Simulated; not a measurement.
**CH₅BClGa (SMILES C[BH2-][Ga+][Cl]): density, localisation and related maps**

Input file:

```
basis:
  gaussian: {orbitals: def2-TZVPD}
crystal:
  periodic: [false, false, false]
  atoms:
    - {symbol: C, position_ang: [-0.731054, -0.266978, 1.512218]}
    - {symbol: B, position_ang: [-0.812484, -0.511795, -0.051617]}
    - {symbol: Cl, position_ang: [2.065236, 0.542933, -2.998687]}
    - {symbol: Ga, position_ang: [0.850174, 0.168575, -1.222507]}
    - {symbol: H, position_ang: [-0.664761, -1.640932, -0.491210]}
    - {symbol: H, position_ang: [-1.570959, 0.165370, -0.726908]}
    - {symbol: H, position_ang: [0.095798, -0.788937, 2.008616]}
    - {symbol: H, position_ang: [-0.696249, 0.789899, 1.802625]}
    - {symbol: H, position_ang: [-1.658883, -0.676237, 1.942889]}
total_charge: 0
hamiltonian: {xc: {name: PBE0}}
output: {forces: true, orbitals: {seedname: orbitals}}
```

Command:

```sh
dft run input.yaml --threads 2 --pin off --max-ram 4350MiB --events-out events.jsonl --progress --plain --runs-dir runs
```

Geometry: PBE0-D3(BJ)/pcseg-1.

Theory: isolated molecule in a Gaussian basis; Kohn-Sham density functional theory, functional PBE0.

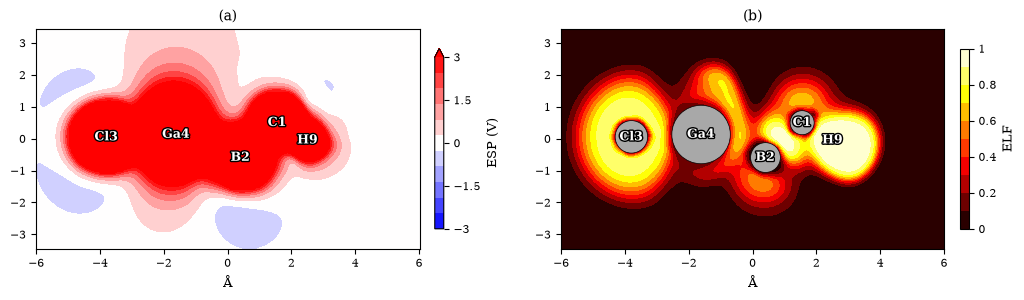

Figure 1. (a) electrostatic potential; (b) ELF on the plane of atoms B2, C1 and H9. Grey discs cover the atomic cores in the ELF map.

Q: What do the fields say about this system?

A:
- The section cuts through C, B, Cl, Ga and H sites.
- C–B (1.58 Å): the ELF peaks at about 1 between the atoms: a covalent bond.
- Ga–B (2.14 Å): the ELF peaks at about 0.65 in the valence shell of B, 1.0 Å from its nucleus, and is about 0.60 at the midpoint.
- Ga–Cl (2.18 Å): the ELF peaks at about 0.80 in the valence shell of Cl, 0.8 Å from its nucleus, and is about 0.60 at the midpoint.
- C–H (1.10 Å): the ELF climbs to about 1 towards the hydrogen, as it does in any bond to H (a covalent bond by its length).
- The ELF also peaks beside Cl3, away from the bonds: lone-pair regions.
- In this plane, outside the dense part of the molecule, the potential is most negative (−0.5 V) near H5, which lies off the plane.

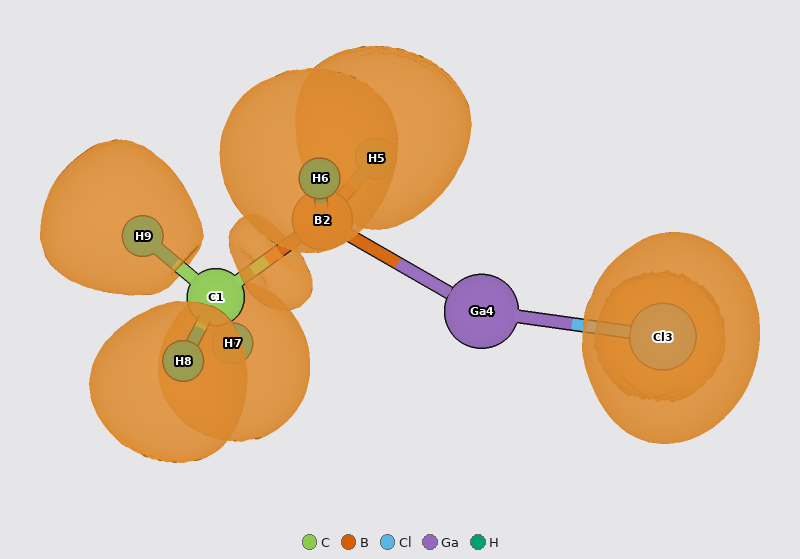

Figure 2. Isosurface of the ELF at 0.8 (orange), seen at a tilt. Core shells and regions of very low density are left out.

Q: Describe the localisation domains.

A: The surface consists of one region between bonded B–C atoms (shared pairs), five regions around hydrogen nuclei and one region wrapped around Cl (its valence shell).

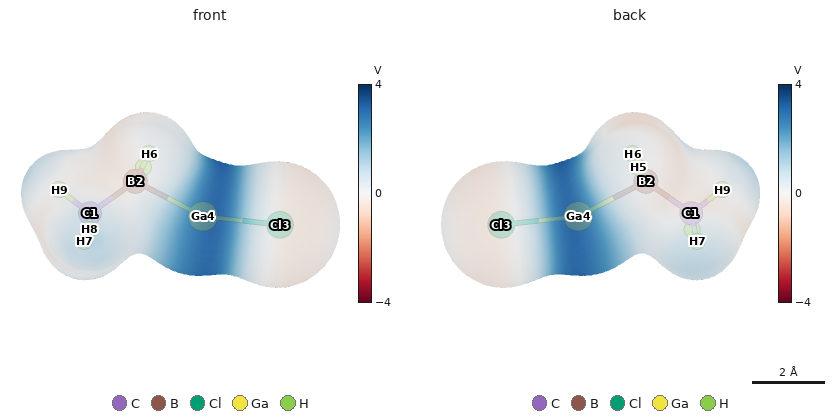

Figure 3. The molecular electrostatic potential painted on the density surface at 0.004 e/bohr³, seen from the front and from behind; red is negative and blue positive.

Q: Where is the surface potential most negative and most positive?

A: The most negative region (about −0.5 V) lies over H5, the most positive (about +3.2 V) over Ga4.

Run time: the run behind this (9 atoms in its input) took 9 s (wall time) on 2 threads of Arm Neoverse V1. The host was shared with other jobs. The program was a development build.
